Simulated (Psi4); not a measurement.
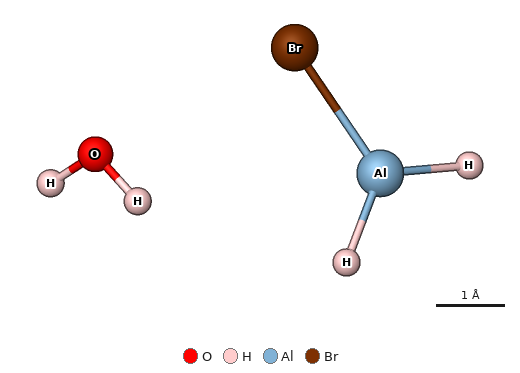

The structure (ball-and-stick view, seen on its broad side). Sticks mark near contacts.

# Run report: AlH$_{4}$BrO, interaction calculation (part 1 of 2)

System: AlH$_{4}$BrO, SMILES O.[AlH2][Br].
Method: SAPT0/jun-cc-pVDZ, RHF (Psi4 1.11).

**Input (job.py)**
```python
import psi4

psi4.set_memory('1600 MB')
psi4.set_num_threads(1)
psi4.set_output_file('albrh4o.out', False)

geom = psi4.geometry("""
0 1
O     -0.302700     0.200200    -0.140600
H      0.466500     0.548400     0.315300
H     -0.163800    -0.748600    -0.174700
--
0 1
Al     2.233760     3.532790    -0.666830
Br     0.083420     3.332170    -1.320710
H      3.245540     4.190540    -1.679760
H      2.611600     3.004700     0.768700
units angstrom
symmetry c1
no_reorient
no_com
""")

psi4.set_options(dict(basis='jun-cc-pVDZ', scf_type='df', freeze_core='true', df_basis_scf='def2-universal-jkfit'))

E = psi4.energy('sapt0')
print(f'total energy {E:.8f} hartree = {E * 27.211386:.5f} eV')
```

Hardware: 1 thread of Intel Xeon @ 2.60GHz (Ice Lake), 24 GiB of memory available, shared host.

Launch command:
```bash
python job.py
```

**What the program printed**
```
Psi4 1.11 release

   => Loading Basis Set <=

    Name: JUN-CC-PVDZ
    Role: ORBITAL
    Keyword: BASIS

   => Loading Basis Set <=

    Name: JUN-CC-PVDZ
    Role: ORBITAL
    Keyword: BASIS

  //>>>>>>>>>>>>>>>>>>>>>>>>>>>>>>>>>>>//
  //              Dimer HF             //
  //<<<<<<<<<<<<<<<<<<<<<<<<<<<<<<<<<<<//

   => Loading Basis Set <=

    Name: JUN-CC-PVDZ
    Role: ORBITAL
    Keyword: BASIS

         ---------------------------------------------------------
                                   SCF
                              RHF Reference
                        1 Threads,   1525 MiB Core
         ---------------------------------------------------------

  ==> Geometry <==

    Molecular point group: c1
    Full point group: C1

    Geometry (in Angstrom), charge = 0, multiplicity = 1:

       Center              X                  Y                   Z               Mass
    ------------   -----------------  -----------------  -----------------  -----------------
         O           -0.302700000000     0.200200000000    -0.140600000000    15.994914619570
         H            0.466500000000     0.548400000000     0.315300000000     1.007825032230
         H           -0.163800000000    -0.748600000000    -0.174700000000     1.007825032230
         AL           2.233760000000     3.532790000000    -0.666830000000    26.981538530000
         BR           0.083420000000     3.332170000000    -1.320710000000    78.918337600000
         H            3.245540000000     4.190540000000    -1.679760000000     1.007825032230
         H            2.611600000000     3.004700000000     0.768700000000     1.007825032230

  Running in c1 symmetry.

  Rotational constants: A =      0.14683  B =      0.01173  C =      0.01090 [cm^-1]
  Rotational constants: A =   4401.97133  B =    351.79447  C =    326.66689 [MHz]
  Nuclear repulsion =  208.659615838564548

  Charge       = 0
  Multiplicity = 1
  Electrons    = 60
  Nalpha       = 30
  Nbeta        = 30

  ==> Algorithm <==

  SCF Algorithm Type is DF.
  DIIS enabled.
  MOM disabled.
  Fractional occupation disabled.
  Guess Type is SAD.
  Energy threshold   = 1.00e-08
  Density threshold  = 1.00e-08
  Integral threshold = 1.00e-12

  ==> Primary Basis <==

  Basis Set: JUN-CC-PVDZ
    Blend: JUN-CC-PVDZ
    Number of shells: 43
    Number of basis functions: 91
    Number of Cartesian functions: 95
    Spherical Harmonics?: true
    Max angular momentum: 2

   => Loading Basis Set <=

    Name: DEF2-UNIVERSAL-JKFIT
    Role: JKFIT
    Keyword: DF_BASIS_SCF

  ==> Integral Setup <==

  DFHelper Memory: AOs need 0.037 GiB; user supplied 1.118 GiB.
  SCF_SUBTYPE=INCORE selected. In-core MEM_DF algorithm will be used.
  Using in-core AOs.

  ==> MemDFJK: Density-Fitted J/K Matrices <==

    J tasked:                   Yes
    K tasked:                   Yes
    wK tasked:                   No
    Memory [MiB]:              1144
    Algorithm:                 Core
    Schwarz Cutoff:           1E-12
    Mask sparsity (%):       1.6906
    Fitting Condition:        1E-10

   => Auxiliary Basis Set <=

  Basis Set: DEF2-UNIVERSAL-JKFIT
    Blend: DEF2-UNIVERSAL-JKFIT
    Number of shells: 147
    Number of basis functions: 543
    Number of Cartesian functions: 699
    Spherical Harmonics?: true
    Max angular momentum: 5

  Minimum eigenvalue in the overlap matrix is 6.1456545225E-03.
  Reciprocal condition number of the overlap matrix is 1.1645377965E-03.
    Using symmetric orthogonalization.

  ==> Pre-Iterations <==

  SCF Guess: Superposition of Atomic Densities via on-the-fly atomic UHF (no occupation information).

   -------------------------
    Irrep   Nso     Nmo
   -------------------------
     A         91      91
   -------------------------
    Total      91      91
   -------------------------

  ==> Iterations <==

                           Total Energy        Delta E     RMS |[F,P]|

   @DF-RHF iter SAD: -2888.87917967858039   -2.88888e+03   0.00000e+00
   @DF-RHF iter   1: -2891.37122247795514   -2.49204e+00   7.45178e-03 DIIS/ADIIS
   @DF-RHF iter   2: -2891.51649433660486   -1.45272e-01   3.64057e-03 DIIS/ADIIS
   @DF-RHF iter   3: -2891.55736884719772   -4.08745e-02   4.97381e-04 DIIS/ADIIS
   @DF-RHF iter   4: -2891.55832750479703   -9.58658e-04   1.39930e-04 DIIS/ADIIS
   @DF-RHF iter   5: -2891.55843843954108   -1.10935e-04   2.21710e-05 DIIS
   @DF-RHF iter   6: -2891.55844360356105   -5.16402e-06   6.96146e-06 DIIS
   @DF-RHF iter   7: -2891.55844421565689   -6.12096e-07   1.85404e-06 DIIS
   @DF-RHF iter   8: -2891.55844426348358   -4.78267e-08   4.15708e-07 DIIS
   @DF-RHF iter   9: -2891.55844426594467   -2.46109e-09   7.73191e-08 DIIS
   @DF-RHF iter  10: -2891.55844426604062   -9.59517e-11   1.74276e-08 DIIS
   @DF-RHF iter  11: -2891.55844426604745   -6.82121e-12   3.37885e-09 DIIS
  Energy and wave function converged.

  ==> Post-Iterations <==

    Orbital Energies [Eh]
    ---------------------

    Doubly Occupied:

       1A   -490.057044     2A    -65.193807     3A    -58.550118
       4A    -58.549774     5A    -58.549601     6A    -58.524105
       7A    -20.574014     8A     -9.841780     9A     -7.452050
      10A     -7.448287    11A     -7.447398    12A     -4.937082
      13A     -3.251965    14A     -3.250601    15A     -3.248735
      16A     -3.187702    17A     -3.186094    18A     -3.185031
      19A     -3.181241    20A     -3.181165    21A     -1.352796
      22A     -0.997115    23A     -0.717187    24A     -0.582859
      25A     -0.577534    26A     -0.507078    27A     -0.466918
      28A     -0.459593    29A     -0.420921    30A     -0.405200

    Virtual:

      31A      0.015346    32A      0.035188    33A      0.040915
      34A      0.049628    35A      0.063110    36A      0.123593
      37A      0.138322    38A      0.145780    39A      0.149074
      40A      0.157433    41A      0.173787    42A      0.200714
      43A      0.217523    44A      0.228521    45A      0.256578
      46A      0.280512    47A      0.342965    48A      0.353072
      49A      0.360044    50A      0.368620    51A      0.393852
      52A      0.410837    53A      0.421664    54A      0.437401
      55A      0.505119    56A      0.537509    57A      0.593462
      58A      0.774545    59A      0.819100    60A      0.838741
      61A      0.854276    62A      0.867320    63A      0.918825
      64A      0.950716    65A      0.963520    66A      0.975917
      67A      1.043850    68A      1.056729    69A      1.059435
      70A      1.285569    71A      1.305615    72A      1.333210
      73A      1.387225    74A      1.473586    75A      1.539703
      76A      1.631107    77A      1.677573    78A      1.708794
      79A      1.724611    80A      1.804637    81A      1.932090
      82A      1.984714    83A      2.048533    84A      2.163773
      85A      2.481932    86A      2.500062    87A      3.266230
      88A      3.322240    89A      3.498266    90A      3.886694
      91A      4.152277

    Final Occupation by Irrep:
              A
    DOCC [    30 ]
    NA   [    30 ]
    NB   [    30 ]

  @DF-RHF Final Energy: -2891.55844426604745

   => Energetics <=

    Nuclear Repulsion Energy =            208.6596158385645481
    One-Electron Energy =               -4441.8665286509221914
    Two-Electron Energy =                1341.6484685463099140
    Total Energy =                      -2891.5584442660474451

Computation Completed

Properties will be evaluated at   0.000000,   0.000000,   0.000000 [a0]

Properties computed using the SCF density matrix

 Multipole Moments:

 ------------------------------------------------------------------------------------
     Multipole            Electronic (a.u.)      Nuclear  (a.u.)        Total (a.u.)
 ------------------------------------------------------------------------------------

 L = 1.  Multiply by 2.5417464519 to convert [e a0] to [Debye]
 Dipole X            :        -66.3029168           67.4572133            1.1542965
 Dipole Y            :       -323.8395800          323.4244721           -0.4151079
 Dipole Z            :        107.7601516         -107.3154680            0.4446836
 Magnitude           :                                                    1.3047829

 ------------------------------------------------------------------------------------

	total time  =          3 seconds =       0.05 minutes

  //>>>>>>>>>>>>>>>>>>>>>>>>>>>>>>>>>>>//
  //            Monomer A HF           //
  //<<<<<<<<<<<<<<<<<<<<<<<<<<<<<<<<<<<//

  ==> Geometry <==

    Molecular point group: c1
    Full point group: C1

    Geometry (in Angstrom), charge = 0, multiplicity = 1:

       Center              X                  Y                   Z               Mass
    ------------   -----------------  -----------------  -----------------  -----------------
         O           -0.302700000000     0.200200000000    -0.140600000000    15.994914619570
         H            0.466500000000     0.548400000000     0.315300000000     1.007825032230
         H           -0.163800000000    -0.748600000000    -0.174700000000     1.007825032230
      Gh(AL)          2.233760000000     3.532790000000    -0.666830000000    26.981538530000
      Gh(BR)          0.083420000000     3.332170000000    -1.320710000000    78.918337600000
      Gh(H)           3.245540000000     4.190540000000    -1.679760000000     1.007825032230
      Gh(H)           2.611600000000     3.004700000000     0.768700000000     1.007825032230

  Running in c1 symmetry.

  Rotational constants: A =      0.14683  B =      0.01173  C =      0.01090 [cm^-1]
  Rotational constants: A =   4401.97133  B =    351.79447  C =    326.66689 [MHz]
  Nuclear repulsion =    9.171300754468179

  Charge       = 0
  Multiplicity = 1
  Electrons    = 10
  Nalpha       = 5
  Nbeta        = 5

  ==> Iterations <==

                           Total Energy        Delta E     RMS |[F,P]|

   @DF-RHF iter SAD:   -75.51143240173403   -7.55114e+01   0.00000e+00
   @DF-RHF iter   1:   -75.96036224507080   -4.48930e-01   4.75137e-03 DIIS/ADIIS
   @DF-RHF iter   2:   -76.01139577627427   -5.10335e-02   2.99262e-03 DIIS/ADIIS
   @DF-RHF iter   3:   -76.03716062868082   -2.57649e-02   2.54763e-04 DIIS/ADIIS
   @DF-RHF iter   4:   -76.03754722470651   -3.86596e-04   5.32049e-05 DIIS
   @DF-RHF iter   5:   -76.03756639638482   -1.91717e-05   1.03486e-05 DIIS
   @DF-RHF iter   6:   -76.03756757188521   -1.17550e-06   2.26323e-06 DIIS
   @DF-RHF iter   7:   -76.03756763875097   -6.68658e-08   2.93465e-07 DIIS
   @DF-RHF iter   8:   -76.03756763972821   -9.77238e-10   5.11051e-08 DIIS
   @DF-RHF iter   9:   -76.03756763975636   -2.81517e-11   1.35315e-08 DIIS
   @DF-RHF iter  10:   -76.03756763975824   -1.87583e-12   1.42145e-09 DIIS
  Energy and wave function converged.

  ==> Post-Iterations <==

    Final Occupation by Irrep:
              A
    DOCC [     5 ]
    NA   [     5 ]
    NB   [     5 ]

  @DF-RHF Final Energy:   -76.03756763975824

   => Energetics <=

    Nuclear Repulsion Energy =              9.1713007544681791
    One-Electron Energy =                -122.9323710375120271
    Two-Electron Energy =                  37.7235026432856131
    Total Energy =                        -76.0375676397582367

Computation Completed

Properties will be evaluated at   0.000000,   0.000000,   0.000000 [a0]

Properties computed using the SCF density matrix

 Multipole Moments:

 ------------------------------------------------------------------------------------
     Multipole            Electronic (a.u.)      Nuclear  (a.u.)        Total (a.u.)
```

Time and hardware: the Psi4 run behind this (7 atoms in its input) took 14 s of wall time on one thread of Intel Xeon at 2.6 GHz (Ice Lake). The machine was shared with other jobs, which can slow a run.
